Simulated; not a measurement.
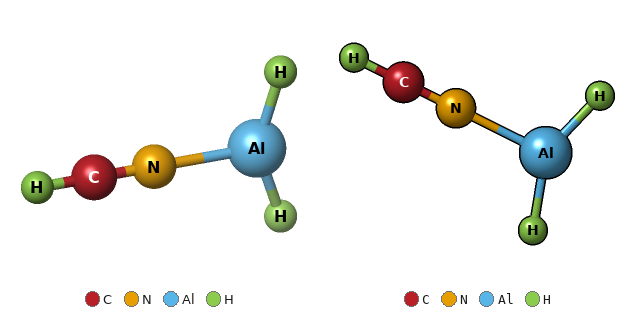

Simulated data, not a measurement (program: the program).

Both panels show the same species.

Charge +1, singlet.

Count the atoms of each element.

CH3AlN(+), 6 atoms: 1 carbon, 3 hydrogen, 1 aluminium and 1 nitrogen.

How many bonds of each kind are drawn?

2 Al–H, 1 C–N, 1 Al–N, 1 C–H. Sticks follow a distance rule.

Give the symmetry (Schoenflies symbol).

C2v.

Time and hardware: the run behind this (6 atoms in its input) needed 7 s (wall time) on 2 threads of Arm Neoverse V1. The host was shared, so the time is rough. The program was a development build.
